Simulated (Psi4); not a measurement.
Geometry relaxation of BNH6 (part 1 of 2)

The run: geometry relaxation of BNH6. Method and program: HF/6-311G**, RHF (Psi4 1.11).

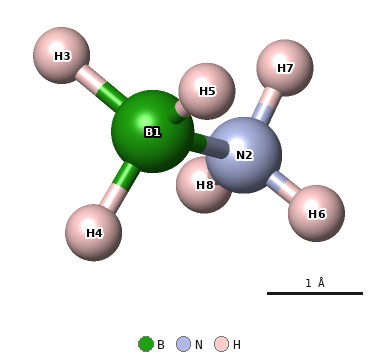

**Figure 1.** The starting structure (ball-and-stick view, seen at a tilt; atoms are numbered from 1 in the order of the input). Bond lengths as drawn: B–H 1.08 to 1.31 Å, B–N 1.64 Å and H–N 0.97 to 1.05 Å.

### The input (bh6n_ase.py)
```python
import numpy as np
from ase.calculators.psi4 import Psi4
from ase.io import read
from ase.optimize import LBFGS

atoms = read('bh6n.sdf')
calc = Psi4(atoms=atoms, method='hf', basis='6-311G**', memory='1600MB', num_threads=1, charge=0, multiplicity=1, label='calc')
atoms.calc = calc

opt = LBFGS(atoms)
done = opt.run(fmax=0.02, steps=40)
print('converged:', done)
for s, p in zip(atoms.symbols, atoms.positions):
    print(f'{s:2s} {p[0]:12.6f} {p[1]:12.6f} {p[2]:12.6f}')
```

### File bh6n.sdf
```

     RDKit          3D

  8  7  0  0  0  0  0  0  0  0999 V2000
   -0.1527    0.3088   -0.7226 B   0  0  0  0  0  0  0  0  0  0  0  0
    0.1775   -0.2950    0.7693 N   0  0  0  0  0  0  0  0  0  0  0  0
   -0.1333   -0.7151   -1.5409 H   0  0  0  0  0  0  0  0  0  0  0  0
   -1.3658    0.5927   -0.7104 H   0  0  0  0  0  0  0  0  0  0  0  0
    0.5709    1.0659   -0.9993 H   0  0  0  0  0  0  0  0  0  0  0  0
    0.1778    0.4458    1.4538 H   0  0  0  0  0  0  0  0  0  0  0  0
    1.1541   -0.6815    0.7556 H   0  0  0  0  0  0  0  0  0  0  0  0
   -0.3633   -1.0266    1.0941 H   0  0  0  0  0  0  0  0  0  0  0  0
  2  1  1  0
  3  1  1  0
  4  1  1  0
  5  1  1  0
  6  2  1  0
  7  2  1  0
  8  2  1  0
M  CHG  2   1  -1   2   1
M  END
$$$$
```

Run as:
```bash
python bh6n_ase.py
```

### Output
```
gradient() will perform analytic gradient computation.

   => Loading Basis Set <=

    Name: 6-311G**
    Role: ORBITAL
    Keyword: BASIS

         ---------------------------------------------------------
                                   SCF
                              RHF Reference
                        1 Threads,   1525 MiB Core
         ---------------------------------------------------------

  ==> Geometry <==

    Molecular point group: c1
    Full point group: C1

    Geometry (in Angstrom), charge = 0, multiplicity = 1:

       Center              X                  Y                   Z               Mass
    ------------   -----------------  -----------------  -----------------  -----------------
         B           -0.233683227468     0.300144128920    -0.842715095311    11.009305360000
         N            0.190041488987    -0.244686157514     0.686637989782    14.003074004430
         H           -0.119782067709    -0.671596172063    -1.554691941928     1.007825032230
         H           -1.373394584095     0.688611140320    -0.725635766962     1.007825032230
         H            0.562867977510     1.179752953633    -1.083170987600     1.007825032230
         H            0.144823435035     0.503390024454     1.352267231573     1.007825032230
         H            1.125243105701    -0.605895982259     0.684798942307     1.007825032230
         H           -0.427545947369    -0.973229046328     0.991716913628     1.007825032230

  Running in c1 symmetry.

  Rotational constants: A =      2.47699  B =      0.58053  C =      0.58039 [cm^-1]
  Rotational constants: A =  74258.44113  B =  17403.82964  C =  17399.58311 [MHz]
  Nuclear repulsion =   40.552813676317669

  Charge       = 0
  Multiplicity = 1
  Electrons    = 18
  Nalpha       = 9
  Nbeta        = 9

  ==> Algorithm <==

  SCF Algorithm Type is DF.
  DIIS enabled.
  MOM disabled.
  Fractional occupation disabled.
  Guess Type is SAD.
  Energy threshold   = 1.00e-08
  Density threshold  = 1.00e-08
  Integral threshold = 1.00e-12

  ==> Primary Basis <==

  Basis Set: 6-311G**
    Blend: 6-311G**
    Number of shells: 40
    Number of basis functions: 72
    Number of Cartesian functions: 74
    Spherical Harmonics?: true
    Max angular momentum: 2

   => Loading Basis Set <=

    Name: (6-311G** AUX)
    Role: JKFIT
    Keyword: DF_BASIS_SCF

  ==> Integral Setup <==

  DFHelper Memory: AOs need 0.015 GiB; user supplied 1.118 GiB.
  SCF_SUBTYPE=INCORE selected. In-core MEM_DF algorithm will be used.
  Using in-core AOs.

  ==> MemDFJK: Density-Fitted J/K Matrices <==

    J tasked:                   Yes
    K tasked:                   Yes
    wK tasked:                   No
    Memory [MiB]:              1144
    Algorithm:                 Core
    Schwarz Cutoff:           1E-12
    Mask sparsity (%):       0.0000
    Fitting Condition:        1E-10

   => Auxiliary Basis Set <=

  Basis Set: (6-311G** AUX)
    Blend: CC-PVTZ-JKFIT
    Number of shells: 110
    Number of basis functions: 338
    Number of Cartesian functions: 402
    Spherical Harmonics?: true
    Max angular momentum: 4

  Minimum eigenvalue in the overlap matrix is 5.4201893462E-03.
  Reciprocal condition number of the overlap matrix is 8.2277271934E-04.
    Using symmetric orthogonalization.

  ==> Pre-Iterations <==

  SCF Guess: Superposition of Atomic Densities via on-the-fly atomic UHF (no occupation information).

   -------------------------
    Irrep   Nso     Nmo
   -------------------------
     A         72      72
   -------------------------
    Total      72      72
   -------------------------

  ==> Iterations <==

                           Total Energy        Delta E     RMS |[F,P]|

   @DF-RHF iter SAD:   -82.00333404643300   -8.20033e+01   0.00000e+00
   @DF-RHF iter   1:   -82.55639026881937   -5.53056e-01   5.15115e-03 DIIS/ADIIS
   @DF-RHF iter   2:   -82.63290141937955   -7.65112e-02   1.99191e-03 DIIS/ADIIS
   @DF-RHF iter   3:   -82.64273539768482   -9.83398e-03   5.00540e-04 DIIS/ADIIS
   @DF-RHF iter   4:   -82.64380557458622   -1.07018e-03   1.52324e-04 DIIS/ADIIS
   @DF-RHF iter   5:   -82.64388544125785   -7.98667e-05   2.81482e-05 DIIS
   @DF-RHF iter   6:   -82.64389068308272   -5.24182e-06   5.09476e-06 DIIS
   @DF-RHF iter   7:   -82.64389083777301   -1.54690e-07   9.78776e-07 DIIS
   @DF-RHF iter   8:   -82.64389084391472   -6.14170e-09   1.85918e-07 DIIS
   @DF-RHF iter   9:   -82.64389084415359   -2.38870e-10   2.85739e-08 DIIS
   @DF-RHF iter  10:   -82.64389084415839   -4.80327e-12   4.32335e-09 DIIS
  Energy and wave function converged.

  ==> Post-Iterations <==

    Orbital Energies [Eh]
    ---------------------

    Doubly Occupied:

       1A    -15.635314     2A     -7.528439     3A     -1.252047
       4A     -0.730804     5A     -0.730694     6A     -0.707495
       7A     -0.509400     8A     -0.415141     9A     -0.414914

    Virtual:

      10A      0.114060    11A      0.187260    12A      0.187395
      13A      0.238718    14A      0.273342    15A      0.273449
      16A      0.282712    17A      0.395642    18A      0.395803
      19A      0.473108    20A      0.473476    21A      0.478920
      22A      0.620228    23A      0.723576    24A      0.752205
      25A      0.752471    26A      0.812574    27A      0.866647
      28A      0.873045    29A      0.873115    30A      1.052398
      31A      1.053834    32A      1.311462    33A      1.356620
      34A      1.357093    35A      1.467506    36A      1.468932
      37A      1.478073    38A      1.691147    39A      1.723711
      40A      1.880292    41A      1.880790    42A      1.961712
      43A      1.965939    44A      1.966268    45A      2.062424
      46A      2.063334    47A      2.122991    48A      2.366040
      49A      2.367108    50A      2.426768    51A      2.438958
      52A      2.440118    53A      2.466657    54A      2.644235
      55A      2.645099    56A      2.693218    57A      2.860585
      58A      2.860947    59A      2.983509    60A      2.999768
      61A      2.999880    62A      3.062347    63A      3.063475
      64A      3.202908    65A      3.274027    66A      3.469609
      67A      3.471557    68A      4.762994    69A      5.204395
      70A      5.204760    71A     15.497590    72A     36.981729

    Final Occupation by Irrep:
              A
    DOCC [     9 ]
    NA   [     9 ]
    NB   [     9 ]

  @DF-RHF Final Energy:   -82.64389084415839

   => Energetics <=

    Nuclear Repulsion Energy =             40.5528136763176690
    One-Electron Energy =                -190.5449096506528690
    Two-Electron Energy =                  67.3482051301768081
    Total Energy =                        -82.6438908441583919

Computation Completed

Properties will be evaluated at   0.000000,   0.000000,   0.000000 [a0]

Properties computed using the SCF density matrix

 Multipole Moments:

 ------------------------------------------------------------------------------------
     Multipole            Electronic (a.u.)      Nuclear  (a.u.)        Total (a.u.)
 ------------------------------------------------------------------------------------

 L = 1.  Multiply by 2.5417464519 to convert [e a0] to [Debye]
 Dipole X            :          0.4071979            0.1400026            0.5472005
 Dipole Y            :         -0.5296740           -0.1720587           -0.7017327
 Dipole Z            :          1.4866691            0.4878797            1.9745489
 Magnitude           :                                                    2.1658025

 ------------------------------------------------------------------------------------

	total time  =          0 seconds =       0.00 minutes

         ------------------------------------------------------------
                                   SCF GRAD
         ------------------------------------------------------------

  ==> Geometry <==

    Molecular point group: c1
    Full point group: C1

    Geometry (in Angstrom), charge = 0, multiplicity = 1:

       Center              X                  Y                   Z               Mass
    ------------   -----------------  -----------------  -----------------  -----------------
         B           -0.233683227468     0.300144128920    -0.842715095311    11.009305360000
         N            0.190041488987    -0.244686157514     0.686637989782    14.003074004430
         H           -0.119782067709    -0.671596172063    -1.554691941928     1.007825032230
         H           -1.373394584095     0.688611140320    -0.725635766962     1.007825032230
         H            0.562867977510     1.179752953633    -1.083170987600     1.007825032230
         H            0.144823435035     0.503390024454     1.352267231573     1.007825032230
         H            1.125243105701    -0.605895982259     0.684798942307     1.007825032230
         H           -0.427545947369    -0.973229046328     0.991716913628     1.007825032230

  Nuclear repulsion =   40.552813676317669

  ==> Basis Set <==

  Basis Set: 6-311G**
    Blend: 6-311G**
    Number of shells: 40
    Number of basis functions: 72
    Number of Cartesian functions: 74
    Spherical Harmonics?: true
    Max angular momentum: 2

  ==> DFJKGrad: Density-Fitted SCF Gradients <==

    Gradient:                    1
    J tasked:                  Yes
    K tasked:                  Yes
    wK tasked:                  No
    Integrals threads:           1
    Memory [MiB]:             1144
    Schwarz Cutoff:          1E-12
    Fitting Condition:       1E-10

   => Auxiliary Basis Set <=

  Basis Set: (6-311G** AUX)
    Blend: CC-PVTZ-JKFIT
    Number of shells: 110
    Number of basis functions: 338
    Number of Cartesian functions: 402
    Spherical Harmonics?: true
    Max angular momentum: 4

  -Total Gradient:
     Atom            X                  Y                   Z
    ------   -----------------  -----------------  -----------------
       1       -0.000149756826     0.000111385328     0.000189961885
       2       -0.000073413270    -0.000187255414     0.000096549373
       3        0.000005314762    -0.000009359963     0.000138775489
       4        0.000057887732    -0.000191472518    -0.000064131623
       5        0.000225778625     0.000174671759     0.000047507271
       6        0.000001252640     0.000152588132    -0.000242778259
       7        0.000178578290     0.000040354928    -0.000287592638
       8       -0.000245641954    -0.000090912252     0.000121708504

	total time  =          1 seconds =       0.02 minutes
```

### Standard output
```
Step     Time          Energy          fmax
LBFGS:    0 01:04:09    -2248.324644        6.038339
LBFGS:    1 01:04:10    -2248.746392        2.792808
LBFGS:    2 01:04:11    -2248.818906        0.647065
LBFGS:    3 01:04:11    -2248.831829        0.345334
LBFGS:    4 01:04:12    -2248.843635        0.266061
LBFGS:    5 01:04:13    -2248.847299        0.233422
LBFGS:    6 01:04:13    -2248.850267        0.198842
LBFGS:    7 01:04:14    -2248.851769        0.153356
LBFGS:    8 01:04:15    -2248.852968        0.090294
LBFGS:    9 01:04:15    -2248.853594        0.080029
LBFGS:   10 01:04:16    -2248.854074        0.062778
LBFGS:   11 01:04:17    -2248.854305        0.041203
LBFGS:   12 01:04:17    -2248.854429        0.038615
LBFGS:   13 01:04:18    -2248.854534        0.033268
LBFGS:   14 01:04:18    -2248.854658        0.036393
LBFGS:   15 01:04:19    -2248.854760        0.028833
LBFGS:   16 01:04:20    -2248.854816        0.017531
converged: True
B     -0.209105     0.239958    -0.768916
N      0.214620    -0.304873     0.760437
H     -0.095203    -0.731783    -1.480893
H     -1.348816     0.628425    -0.651837
H      0.587447     1.119567    -1.009372
H      0.169402     0.443204     1.426066
H      1.149822    -0.666082     0.758598
H     -0.402967    -1.033415     1.065516
```

### Trajectory as extended XYZ (Å, eV, eV/Å), 17 frames, from step=0 to step=16
```
8
Properties=species:S:1:pos:R:3:forces:R:3 step=0 energy=-2248.32466
B    -0.1527    0.3088   -0.7226   -4.0939  -4.3340  -0.9581
N     0.1775   -0.2950    0.7693    3.8620   0.9314  -0.2391
H    -0.1333   -0.7151   -1.5409    0.4124   1.0081   1.0967
H    -1.3658    0.5927   -0.7104    0.7536   0.4025   0.2986
H     0.5709    1.0659   -0.9993    2.4539   2.7032  -0.5174
H     0.1778    0.4458    1.4538   -0.1321  -0.2424  -0.0901
H     1.1541   -0.6815    0.7556   -1.6821   0.8260   0.0210
H    -0.3633   -1.0266    1.0941   -1.5737  -1.2948   0.3884
8
Properties=species:S:1:pos:R:3:forces:R:3 step=1 energy=-2248.74641
B    -0.2154    0.2613   -0.7305    0.3085  -0.3142  -1.0775
N     0.2284   -0.2673    0.7717   -2.4147  -1.2859   0.5616
H    -0.1317   -0.6863   -1.5194    0.2004   0.1143   0.5706
H    -1.3593    0.6128   -0.7003   -0.1809   0.2963   0.4102
H     0.6017    1.1189   -1.0009   -0.1640   0.0731   0.1068
H     0.1717    0.4567    1.4583    0.1951   0.1974   0.0185
H     1.1258   -0.6553    0.7617    1.3541  -0.1998  -0.0238
H    -0.3900   -1.0307    1.1055    0.7016   1.1188  -0.5662
```

Time and hardware: the Psi4 run behind this (8 atoms in its input) took 12 s (wall time) on one thread of Intel Xeon Platinum 8375C (Ice Lake). The host was shared, so the time is rough.
